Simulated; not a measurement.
## Molecular dynamics, with input and output: BH3Cl (part 1 of 3)

The run: molecular dynamics of BH3Cl, multiplicity 2. Method and program: UHF/def2-SVP.

It belongs to a series of runs on one base structure; here: dynamics from the highest image of the converged band. Figures and captions count atoms from 1; the log counts them from 0 in places.

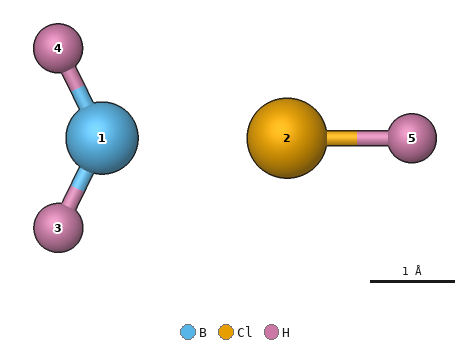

**Figure 1.** The input geometry (ball-and-stick view, seen on its broad side; atoms are numbered from 1 in the order of the input).

### Results in brief

| quantity | value |
| --- | --- |
| outcome | finished |
| mean temperature over the second half | 2920 K |
| trajectory | 200 steps, 100 fs |
| ensemble | nve |
| temperature in the input | 300.0 K |
| time step | 0.5 fs |
| potential energy (last step) | −13215.6138 eV |
| mean-field energy (last step) | −13215.6138 eV |
| ⟨S²⟩ (last step) | 0.755 |
| largest force (length of the vector) (last step) | 1.199 eV/Å |
| hardware | 1 thread of Arm Neoverse V1, 24 GiB of memory available, shared host |
| wall time | 72 s |
| peak memory | 0.088 GiB |

So short a trajectory is not equilibrated.

### The input
```yaml
crystal:
  periodic: [false, false, false]
  atoms:
    - { symbol: B, position_ang: [-0.000695, 0.0, -0.030353] }
    - { symbol: Cl, position_ang: [0.000232, 0.0, 2.174377] }
    - { symbol: H, position_ang: [1.072251, 0.0, -0.551133] }
    - { symbol: H, position_ang: [-1.072547, 0.0, -0.553342] }
    - { symbol: H, position_ang: [0.000759, 0.0, 3.660453] }
magnetization:
  spin_polarized: true
  initial_magnetization: 1
basis:
  gaussian: { orbitals: def2-SVP }
hamiltonian:
  xc: hf
md:
  timestep: 0.5
  n_steps: 200
  ensemble: nve
  temperature: 300.0
  initial_velocities: maxwell_boltzmann
  seed: 3299
```

Launch command:
```bash
dft run input.yaml --threads 1 --pin off --max-ram 2048MiB --backend cpu --events-out ev --progress --plain --runs-dir out
```

### Output
```
Engine: dft, aarch64-unknown-linux-gnu
Functional definition: HF
  exchange = exact_x
  correlation = 0
502 factors; integrals over basis functions are off by at most 4.1e-4 eV
mean field evaluation 1: about -13213.2991 eV, gradient 9.2e0 eV
mean field evaluation 2: about -13213.3593 eV, gradient 9.2e0 eV
mean field evaluation 4: about -13214.4850 eV, gradient 1.8e0 eV
mean field evaluation 8: about -13214.5516 eV, gradient 2.4e-1 eV
mean field evaluation 16: about -13213.6844 eV, gradient 4.9e0 eV
mean field evaluation 32: about -13213.6844 eV, gradient 4.9e0 eV
mean field -13214.55295745 eV, -485.6258640407 hartree, gradient 1.5e-5 eV, S^2 0.817027; 1 other end points of the search recorded, 0 dependent functions left out
the calculation of the forces begins
reference -13214.55295745 eV, -485.6258640407 hartree; 13, 12 occupied and 34, 35 virtual orbitals, 502 factors
md step     0: t =     0.00 fs  T =   300.0 K  F+E_penalty+E_count = -13214.55295745 eV  E_kin = 0.116334 eV  conserved = -13214.43662345 eV  (84 SCF iters)
these checks for a lower state are left out or cut short: starts, cluster_reference, orbital_swaps, neighbouring_geometries, increment
502 factors; integrals over basis functions are off by at most 4.1e-4 eV
mean field -13214.55261709 eV, -485.6258515327 hartree, gradient 1.8e-5 eV, S^2 0.815280; 0 other end points of the search recorded, 0 dependent functions left out
the calculation of the forces begins
reference -13214.55261709 eV, -485.6258515327 hartree; 13, 12 occupied and 34, 35 virtual orbitals, 502 factors
md step     1: t =     0.50 fs  T =   299.2 K  F+E_penalty+E_count = -13214.55261709 eV  E_kin = 0.116010 eV  conserved = -13214.43660698 eV  (44 SCF iters)
[... from here on the SCF iterations and repeated set-up lines of each step are left out, up to the last step ...]
md step     2: t =     1.00 fs  T =   295.1 K  F+E_penalty+E_count = -13214.55101506 eV  E_kin = 0.114442 eV  conserved = -13214.43657338 eV  (45 SCF iters)
md step     3: t =     1.50 fs  T =   289.1 K  F+E_penalty+E_count = -13214.54863383 eV  E_kin = 0.112105 eV  conserved = -13214.43652836 eV  (59 SCF iters)
md step     4: t =     2.00 fs  T =   282.8 K  F+E_penalty+E_count = -13214.54612911 eV  E_kin = 0.109649 eV  conserved = -13214.43648035 eV  (57 SCF iters)
md step     5: t =     2.50 fs  T =   277.9 K  F+E_penalty+E_count = -13214.54419636 eV  E_kin = 0.107758 eV  conserved = -13214.43643789 eV  (58 SCF iters)
md step     6: t =     3.00 fs  T =   276.0 K  F+E_penalty+E_count = -13214.54343798 eV  E_kin = 0.107032 eV  conserved = -13214.43640619 eV  (55 SCF iters)
md step     7: t =     3.50 fs  T =   278.2 K  F+E_penalty+E_count = -13214.54428360 eV  E_kin = 0.107899 eV  conserved = -13214.43638459 eV  (58 SCF iters)
md step     8: t =     4.00 fs  T =   285.3 K  F+E_penalty+E_count = -13214.54700071 eV  E_kin = 0.110635 eV  conserved = -13214.43636577 eV  (54 SCF iters)
md step     9: t =     4.50 fs  T =   297.8 K  F+E_penalty+E_count = -13214.55180456 eV  E_kin = 0.115466 eV  conserved = -13214.43633825 eV  (56 SCF iters)
md step    10: t =     5.00 fs  T =   316.5 K  F+E_penalty+E_count = -13214.55903779 eV  E_kin = 0.122748 eV  conserved = -13214.43628979 eV  (56 SCF iters)
md step    11: t =     5.50 fs  T =   343.4 K  F+E_penalty+E_count = -13214.56936502 eV  E_kin = 0.133152 eV  conserved = -13214.43621325 eV  (57 SCF iters)
md step    12: t =     6.00 fs  T =   381.1 K  F+E_penalty+E_count = -13214.58389878 eV  E_kin = 0.147783 eV  conserved = -13214.43611610 eV  (53 SCF iters)
md step    13: t =     6.50 fs  T =   433.5 K  F+E_penalty+E_count = -13214.60412877 eV  E_kin = 0.168096 eV  conserved = -13214.43603235 eV  (56 SCF iters)
md step    14: t =     7.00 fs  T =   504.1 K  F+E_penalty+E_count = -13214.63149647 eV  E_kin = 0.195473 eV  conserved = -13214.43602313 eV  (52 SCF iters)
md step    15: t =     7.50 fs  T =   594.3 K  F+E_penalty+E_count = -13214.66660492 eV  E_kin = 0.230466 eV  conserved = -13214.43613916 eV  (52 SCF iters)
md step    16: t =     8.00 fs  T =   701.7 K  F+E_penalty+E_count = -13214.70848440 eV  E_kin = 0.272111 eV  conserved = -13214.43637350 eV  (60 SCF iters)
md step    17: t =     8.50 fs  T =   819.7 K  F+E_penalty+E_count = -13214.75451621 eV  E_kin = 0.317852 eV  conserved = -13214.43666422 eV  (62 SCF iters)
md step    18: t =     9.00 fs  T =   939.3 K  F+E_penalty+E_count = -13214.80116652 eV  E_kin = 0.364245 eV  conserved = -13214.43692132 eV  (63 SCF iters)
md step    19: t =     9.50 fs  T =  1052.7 K  F+E_penalty+E_count = -13214.84525945 eV  E_kin = 0.408208 eV  conserved = -13214.43705097 eV  (62 SCF iters)
md step    20: t =    10.00 fs  T =  1156.3 K  F+E_penalty+E_count = -13214.88537571 eV  E_kin = 0.448386 eV  conserved = -13214.43699008 eV  (61 SCF iters)
md step    21: t =    10.50 fs  T =  1253.4 K  F+E_penalty+E_count = -13214.92278444 eV  E_kin = 0.486031 eV  conserved = -13214.43675379 eV  (50 SCF iters)
md step    22: t =    11.00 fs  T =  1353.2 K  F+E_penalty+E_count = -13214.96118998 eV  E_kin = 0.524727 eV  conserved = -13214.43646260 eV  (51 SCF iters)
md step    23: t =    11.50 fs  T =  1466.4 K  F+E_penalty+E_count = -13215.00494670 eV  E_kin = 0.568645 eV  conserved = -13214.43630134 eV  (49 SCF iters)
md step    24: t =    12.00 fs  T =  1598.8 K  F+E_penalty+E_count = -13215.05638690 eV  E_kin = 0.619977 eV  conserved = -13214.43641022 eV  (53 SCF iters)
md step    25: t =    12.50 fs  T =  1746.0 K  F+E_penalty+E_count = -13215.11384496 eV  E_kin = 0.677061 eV  conserved = -13214.43678405 eV  (52 SCF iters)
md step    26: t =    13.00 fs  T =  1894.2 K  F+E_penalty+E_count = -13215.17179008 eV  E_kin = 0.734517 eV  conserved = -13214.43727267 eV  (49 SCF iters)
md step    27: t =    13.50 fs  T =  2025.3 K  F+E_penalty+E_count = -13215.22304959 eV  E_kin = 0.785367 eV  conserved = -13214.43768224 eV  (50 SCF iters)
md step    28: t =    14.00 fs  T =  2124.4 K  F+E_penalty+E_count = -13215.26168335 eV  E_kin = 0.823798 eV  conserved = -13214.43788513 eV  (48 SCF iters)
md step    29: t =    14.50 fs  T =  2184.4 K  F+E_penalty+E_count = -13215.28491840 eV  E_kin = 0.847058 eV  conserved = -13214.43786010 eV  (49 SCF iters)
md step    30: t =    15.00 fs  T =  2207.1 K  F+E_penalty+E_count = -13215.29351381 eV  E_kin = 0.855850 eV  conserved = -13214.43766385 eV  (51 SCF iters)
md step    31: t =    15.50 fs  T =  2201.1 K  F+E_penalty+E_count = -13215.29092627 eV  E_kin = 0.853546 eV  conserved = -13214.43738044 eV  (49 SCF iters)
md step    32: t =    16.00 fs  T =  2178.9 K  F+E_penalty+E_count = -13215.28200989 eV  E_kin = 0.844925 eV  conserved = -13214.43708510 eV  (49 SCF iters)
md step    33: t =    16.50 fs  T =  2153.2 K  F+E_penalty+E_count = -13215.27180718 eV  E_kin = 0.834976 eV  conserved = -13214.43683131 eV  (49 SCF iters)
md step    34: t =    17.00 fs  T =  2135.3 K  F+E_penalty+E_count = -13215.26465932 eV  E_kin = 0.828007 eV  conserved = -13214.43665193 eV  (49 SCF iters)
md step    35: t =    17.50 fs  T =  2132.8 K  F+E_penalty+E_count = -13215.26363755 eV  E_kin = 0.827072 eV  conserved = -13214.43656506 eV  (48 SCF iters)
md step    36: t =    18.00 fs  T =  2149.8 K  F+E_penalty+E_count = -13215.27021995 eV  E_kin = 0.833642 eV  conserved = -13214.43657825 eV  (47 SCF iters)
md step    37: t =    18.50 fs  T =  2185.4 K  F+E_penalty+E_count = -13215.28415952 eV  E_kin = 0.847472 eV  conserved = -13214.43668710 eV  (47 SCF iters)
md step    38: t =    19.00 fs  T =  2235.0 K  F+E_penalty+E_count = -13215.30355936 eV  E_kin = 0.866689 eV  conserved = -13214.43687019 eV  (47 SCF iters)
md step    39: t =    19.50 fs  T =  2290.3 K  F+E_penalty+E_count = -13215.32523102 eV  E_kin = 0.888149 eV  conserved = -13214.43708192 eV  (47 SCF iters)
md step    40: t =    20.00 fs  T =  2342.0 K  F+E_penalty+E_count = -13215.34543224 eV  E_kin = 0.908182 eV  conserved = -13214.43724982 eV  (44 SCF iters)
md step    41: t =    20.50 fs  T =  2382.1 K  F+E_penalty+E_count = -13215.36100181 eV  E_kin = 0.923714 eV  conserved = -13214.43728793 eV  (45 SCF iters)
md step    42: t =    21.00 fs  T =  2407.4 K  F+E_penalty+E_count = -13215.37067845 eV  E_kin = 0.933546 eV  conserved = -13214.43713265 eV  (46 SCF iters)
md step    43: t =    21.50 fs  T =  2422.1 K  F+E_penalty+E_count = -13215.37605689 eV  E_kin = 0.939261 eV  conserved = -13214.43679577 eV  (44 SCF iters)
md step    44: t =    22.00 fs  T =  2437.0 K  F+E_penalty+E_count = -13215.38142348 eV  E_kin = 0.945025 eV  conserved = -13214.43639835 eV  (43 SCF iters)
md step    45: t =    22.50 fs  T =  2465.0 K  F+E_penalty+E_count = -13215.39203045 eV  E_kin = 0.955896 eV  conserved = -13214.43613473 eV  (44 SCF iters)
md step    46: t =    23.00 fs  T =  2514.8 K  F+E_penalty+E_count = -13215.41136429 eV  E_kin = 0.975204 eV  conserved = -13214.43616006 eV  (44 SCF iters)
md step    47: t =    23.50 fs  T =  2585.3 K  F+E_penalty+E_count = -13215.43899620 eV  E_kin = 1.002517 eV  conserved = -13214.43647966 eV  (44 SCF iters)
md step    48: t =    24.00 fs  T =  2665.4 K  F+E_penalty+E_count = -13215.47053406 eV  E_kin = 1.033592 eV  conserved = -13214.43694231 eV  (44 SCF iters)
md step    49: t =    24.50 fs  T =  2739.7 K  F+E_penalty+E_count = -13215.49975594 eV  E_kin = 1.062411 eV  conserved = -13214.43734539 eV  (44 SCF iters)
md step    50: t =    25.00 fs  T =  2795.2 K  F+E_penalty+E_count = -13215.52147095 eV  E_kin = 1.083917 eV  conserved = -13214.43755444 eV  (44 SCF iters)
md step    51: t =    25.50 fs  T =  2826.0 K  F+E_penalty+E_count = -13215.53343020 eV  E_kin = 1.095878 eV  conserved = -13214.43755255 eV  (45 SCF iters)
md step    52: t =    26.00 fs  T =  2834.6 K  F+E_penalty+E_count = -13215.53658502 eV  E_kin = 1.099190 eV  conserved = -13214.43739527 eV  (45 SCF iters)
md step    53: t =    26.50 fs  T =  2828.9 K  F+E_penalty+E_count = -13215.53415294 eV  E_kin = 1.096978 eV  conserved = -13214.43717494 eV  (52 SCF iters)
md step    54: t =    27.00 fs  T =  2819.3 K  F+E_penalty+E_count = -13215.53023397 eV  E_kin = 1.093268 eV  conserved = -13214.43696595 eV  (48 SCF iters)
md step    55: t =    27.50 fs  T =  2815.6 K  F+E_penalty+E_count = -13215.52864318 eV  E_kin = 1.091830 eV  conserved = -13214.43681308 eV  (47 SCF iters)
md step    56: t =    28.00 fs  T =  2824.9 K  F+E_penalty+E_count = -13215.53217431 eV  E_kin = 1.095438 eV  conserved = -13214.43673638 eV  (49 SCF iters)
md step    57: t =    28.50 fs  T =  2850.9 K  F+E_penalty+E_count = -13215.54224935 eV  E_kin = 1.105508 eV  conserved = -13214.43674113 eV  (47 SCF iters)
md step    58: t =    29.00 fs  T =  2893.4 K  F+E_penalty+E_count = -13215.55881034 eV  E_kin = 1.121985 eV  conserved = -13214.43682571 eV  (47 SCF iters)
md step    59: t =    29.50 fs  T =  2948.5 K  F+E_penalty+E_count = -13215.58033834 eV  E_kin = 1.143355 eV  conserved = -13214.43698309 eV  (47 SCF iters)
md step    60: t =    30.00 fs  T =  3008.9 K  F+E_penalty+E_count = -13215.60397843 eV  E_kin = 1.166783 eV  conserved = -13214.43719576 eV  (47 SCF iters)
md step    61: t =    30.50 fs  T =  3064.7 K  F+E_penalty+E_count = -13215.62584497 eV  E_kin = 1.188419 eV  conserved = -13214.43742617 eV  (47 SCF iters)
md step    62: t =    31.00 fs  T =  3104.9 K  F+E_penalty+E_count = -13215.64163687 eV  E_kin = 1.204026 eV  conserved = -13214.43761125 eV  (47 SCF iters)
md step    63: t =    31.50 fs  T =  3120.3 K  F+E_penalty+E_count = -13215.64763997 eV  E_kin = 1.209973 eV  conserved = -13214.43766665 eV  (59 SCF iters)
md step    64: t =    32.00 fs  T =  3106.1 K  F+E_penalty+E_count = -13215.64201229 eV  E_kin = 1.204487 eV  conserved = -13214.43752512 eV  (49 SCF iters)
md step    65: t =    32.50 fs  T =  3065.4 K  F+E_penalty+E_count = -13215.62586218 eV  E_kin = 1.188686 eV  conserved = -13214.43717597 eV  (58 SCF iters)
md step    66: t =    33.00 fs  T =  3008.6 K  F+E_penalty+E_count = -13215.60340315 eV  E_kin = 1.166684 eV  conserved = -13214.43671944 eV  (58 SCF iters)
md step    67: t =    33.50 fs  T =  2950.6 K  F+E_penalty+E_count = -13215.58053494 eV  E_kin = 1.144187 eV  conserved = -13214.43634777 eV  (56 SCF iters)
md step    68: t =    34.00 fs  T =  2903.4 K  F+E_penalty+E_count = -13215.56213186 eV  E_kin = 1.125887 eV  conserved = -13214.43624443 eV  (63 SCF iters)
md step    69: t =    34.50 fs  T =  2870.2 K  F+E_penalty+E_count = -13215.54947843 eV  E_kin = 1.113022 eV  conserved = -13214.43645685 eV  (63 SCF iters)
md step    70: t =    35.00 fs  T =  2843.8 K  F+E_penalty+E_count = -13215.53961335 eV  E_kin = 1.102757 eV  conserved = -13214.43685681 eV  (65 SCF iters)
md step    71: t =    35.50 fs  T =  2810.6 K  F+E_penalty+E_count = -13215.52712470 eV  E_kin = 1.089895 eV  conserved = -13214.43722926 eV  (57 SCF iters)
md step    72: t =    36.00 fs  T =  2758.7 K  F+E_penalty+E_count = -13215.50717612 eV  E_kin = 1.069769 eV  conserved = -13214.43740684 eV  (57 SCF iters)
md step    73: t =    36.50 fs  T =  2683.3 K  F+E_penalty+E_count = -13215.47788202 eV  E_kin = 1.040538 eV  conserved = -13214.43734361 eV  (109 SCF iters)
md step    74: t =    37.00 fs  T =  2588.7 K  F+E_penalty+E_count = -13215.44095595 eV  E_kin = 1.003856 eV  conserved = -13214.43710030 eV  (59 SCF iters)
md step    75: t =    37.50 fs  T =  2486.0 K  F+E_penalty+E_count = -13215.40079390 eV  E_kin = 0.964009 eV  conserved = -13214.43678508 eV  (60 SCF iters)
md step    76: t =    38.00 fs  T =  2388.8 K  F+E_penalty+E_count = -13215.36282936 eV  E_kin = 0.926331 eV  conserved = -13214.43649846 eV  (64 SCF iters)
md step    77: t =    38.50 fs  T =  2309.7 K  F+E_penalty+E_count = -13215.33197620 eV  E_kin = 0.895672 eV  conserved = -13214.43630419 eV  (62 SCF iters)
md step    78: t =    39.00 fs  T =  2257.4 K  F+E_penalty+E_count = -13215.31161474 eV  E_kin = 0.875390 eV  conserved = -13214.43622434 eV  (61 SCF iters)
md step    79: t =    39.50 fs  T =  2235.7 K  F+E_penalty+E_count = -13215.30320708 eV  E_kin = 0.866955 eV  conserved = -13214.43625160 eV  (64 SCF iters)
md step    80: t =    40.00 fs  T =  2243.6 K  F+E_penalty+E_count = -13215.30637569 eV  E_kin = 0.870009 eV  conserved = -13214.43636647 eV  (60 SCF iters)
md step    81: t =    40.50 fs  T =  2276.1 K  F+E_penalty+E_count = -13215.31919136 eV  E_kin = 0.882640 eV  conserved = -13214.43655143 eV  (60 SCF iters)
md step    82: t =    41.00 fs  T =  2325.2 K  F+E_penalty+E_count = -13215.33846701 eV  E_kin = 0.901673 eV  conserved = -13214.43679398 eV  (61 SCF iters)
md step    83: t =    41.50 fs  T =  2380.1 K  F+E_penalty+E_count = -13215.36001510 eV  E_kin = 0.922940 eV  conserved = -13214.43707540 eV  (61 SCF iters)
md step    84: t =    42.00 fs  T =  2428.4 K  F+E_penalty+E_count = -13215.37902885 eV  E_kin = 0.941678 eV  conserved = -13214.43735087 eV  (60 SCF iters)
md step    85: t =    42.50 fs  T =  2458.5 K  F+E_penalty+E_count = -13215.39087572 eV  E_kin = 0.953343 eV  conserved = -13214.43753268 eV  (62 SCF iters)
md step    86: t =    43.00 fs  T =  2462.7 K  F+E_penalty+E_count = -13215.39250548 eV  E_kin = 0.955002 eV  conserved = -13214.43750365 eV  (62 SCF iters)
md step    87: t =    43.50 fs  T =  2442.2 K  F+E_penalty+E_count = -13215.38421486 eV  E_kin = 0.947033 eV  conserved = -13214.43718216 eV  (62 SCF iters)
md step    88: t =    44.00 fs  T =  2409.0 K  F+E_penalty+E_count = -13215.37077189 eV  E_kin = 0.934150 eV  conserved = -13214.43662168 eV  (59 SCF iters)
md step    89: t =    44.50 fs  T =  2383.9 K  F+E_penalty+E_count = -13215.36048121 eV  E_kin = 0.924421 eV  conserved = -13214.43605973 eV  (59 SCF iters)
md step    90: t =    45.00 fs  T =  2387.4 K  F+E_penalty+E_count = -13215.36159897 eV  E_kin = 0.925785 eV  conserved = -13214.43581440 eV  (60 SCF iters)
md step    91: t =    45.50 fs  T =  2428.2 K  F+E_penalty+E_count = -13215.37767735 eV  E_kin = 0.941619 eV  conserved = -13214.43605846 eV  (60 SCF iters)
md step    92: t =    46.00 fs  T =  2497.3 K  F+E_penalty+E_count = -13215.40506753 eV  E_kin = 0.968396 eV  conserved = -13214.43667161 eV  (59 SCF iters)
md step    93: t =    46.50 fs  T =  2571.9 K  F+E_penalty+E_count = -13215.43465017 eV  E_kin = 0.997320 eV  conserved = -13214.43733033 eV  (59 SCF iters)
md step    94: t =    47.00 fs  T =  2627.3 K  F+E_penalty+E_count = -13215.45655092 eV  E_kin = 1.018811 eV  conserved = -13214.43773977 eV  (61 SCF iters)
md step    95: t =    47.50 fs  T =  2647.8 K  F+E_penalty+E_count = -13215.46455486 eV  E_kin = 1.026766 eV  conserved = -13214.43778854 eV  (62 SCF iters)
md step    96: t =    48.00 fs  T =  2631.3 K  F+E_penalty+E_count = -13215.45790378 eV  E_kin = 1.020362 eV  conserved = -13214.43754153 eV  (62 SCF iters)
md step    97: t =    48.50 fs  T =  2587.3 K  F+E_penalty+E_count = -13215.44043958 eV  E_kin = 1.003293 eV  conserved = -13214.43714656 eV  (62 SCF iters)
md step    98: t =    49.00 fs  T =  2531.5 K  F+E_penalty+E_count = -13215.41839565 eV  E_kin = 0.981646 eV  conserved = -13214.43674970 eV  (63 SCF iters)
md step    99: t =    49.50 fs  T =  2479.9 K  F+E_penalty+E_count = -13215.39811300 eV  E_kin = 0.961657 eV  conserved = -13214.43645557 eV  (54 SCF iters)
md step   100: t =    50.00 fs  T =  2444.7 K  F+E_penalty+E_count = -13215.38434261 eV  E_kin = 0.948021 eV  conserved = -13214.43632137 eV  (51 SCF iters)
md step   101: t =    50.50 fs  T =  2431.6 K  F+E_penalty+E_count = -13215.37928170 eV  E_kin = 0.942917 eV  conserved = -13214.43636452 eV  (40 SCF iters)
md step   102: t =    51.00 fs  T =  2438.7 K  F+E_penalty+E_count = -13215.38226516 eV  E_kin = 0.945696 eV  conserved = -13214.43656946 eV  (38 SCF iters)
md step   103: t =    51.50 fs  T =  2457.9 K  F+E_penalty+E_count = -13215.39002168 eV  E_kin = 0.953133 eV  conserved = -13214.43688827 eV  (49 SCF iters)
md step   104: t =    52.00 fs  T =  2476.3 K  F+E_penalty+E_count = -13215.39748088 eV  E_kin = 0.960245 eV  conserved = -13214.43723623 eV  (49 SCF iters)
md step   105: t =    52.50 fs  T =  2480.0 K  F+E_penalty+E_count = -13215.39917340 eV  E_kin = 0.961682 eV  conserved = -13214.43749171 eV  (50 SCF iters)
```
